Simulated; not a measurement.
**H₃OSi (SMILES O[SiH2]) (doublet): density, localisation and related maps**

```xyz
5

O     0.6203   -0.8744    0.7985
Si    1.1458   -0.0965   -0.5612
H     1.1935   -0.8526    1.5664
H     1.5499    1.3129   -0.2580
H    -0.0047   -0.1165   -1.5038
```

Geometry: PBE0-D4/def2-TZVP.

Computed with isolated molecule in a Gaussian basis; Kohn-Sham density functional theory, functional PBE0.

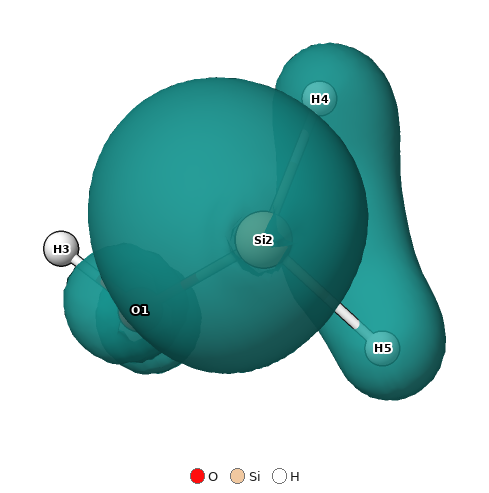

Figure 1. Isosurface of the spin density at +0.02 e/Å³ (teal), seen at a tilt.

Q: Describe the spin distribution.

A: The unpaired spin (1 electron) lies mostly on Si2 (about 0.8) and O1 (about 0.1), in electrons by Hirshfeld's partition.

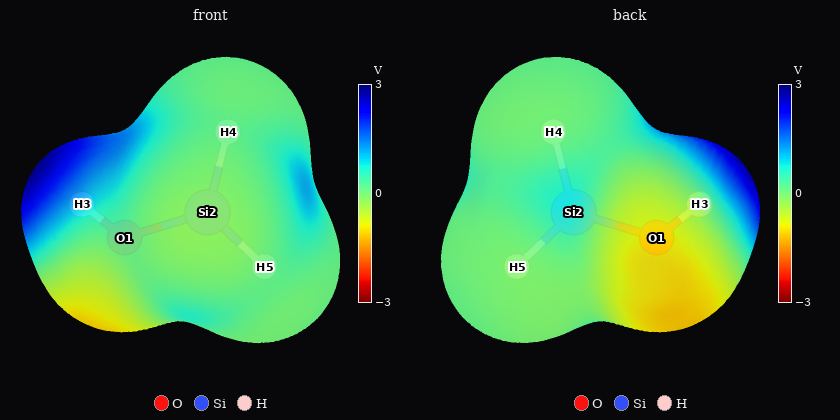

Figure 2. The electrostatic potential painted on the density surface at 0.002 e/bohr³, seen from the front and from behind; the colour scale runs from red (negative) to blue (positive).

Q: Where is the surface potential most negative and most positive?

A: The most negative region (about −1.2 V) lies over O1, the most positive (about +2.8 V) over H3. O1 is a likely acceptor of a hydrogen bond.

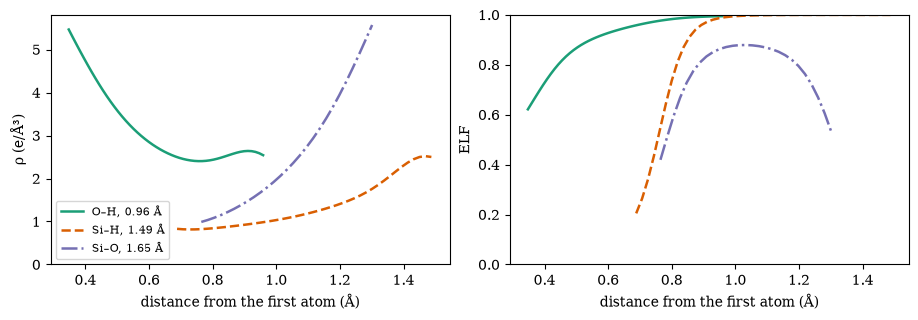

Figure 3. Electron density and electron localisation function along straight lines between neighbouring atoms. The curves leave out the atomic cores.

Q: What can be read from the curves?

A: O–H (0.96 Å): the density is about 3.8 e/Å³ at the midpoint; the ELF climbs to about 1 towards the hydrogen, as it does in any bond to H: an ordinary covalent bond to hydrogen.
Si–H (1.49 Å): ρ is about 0.82 e/Å³ halfway; the ELF climbs to about 1 towards the hydrogen.
Si–O (1.65 Å): ρ is about 1.2 e/Å³ halfway; the ELF peaks at about 0.90 between the atoms: a shared but strongly polarised pair.

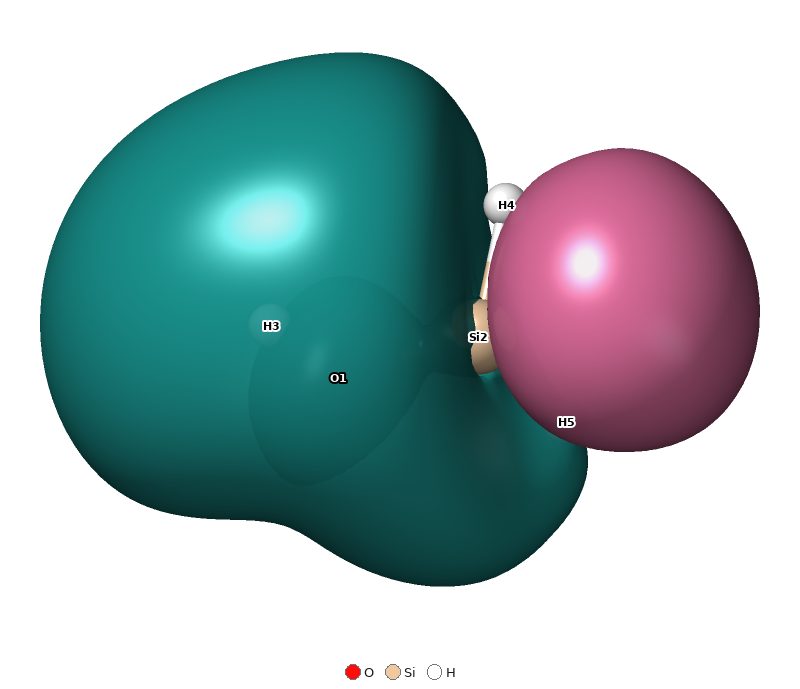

Figure 4. The LUMO (α) at ±0.05 Å⁻³ᐟ² (teal and pink are the two phases), seen across its widest extent.

Q: Describe this orbital and give its energy.

A: Its weight (Hirshfeld) is mainly on Si2 (about 50 %), H3 (about 30 %), O1 (about 10 %) and H4 (about 5 %). Its energy is −0.43 eV.

Run time: the run behind this (5 atoms in its input) took 5.4 s (wall time) on 2 threads of Intel Xeon at 2.5 GHz (Skylake/Cascade Lake). The command was `dft run input.yaml --threads 2 --pin off --max-ram 4350MiB --events-out events.jsonl --progress --plain --runs-dir runs`. The host was shared, and the program was a development build.
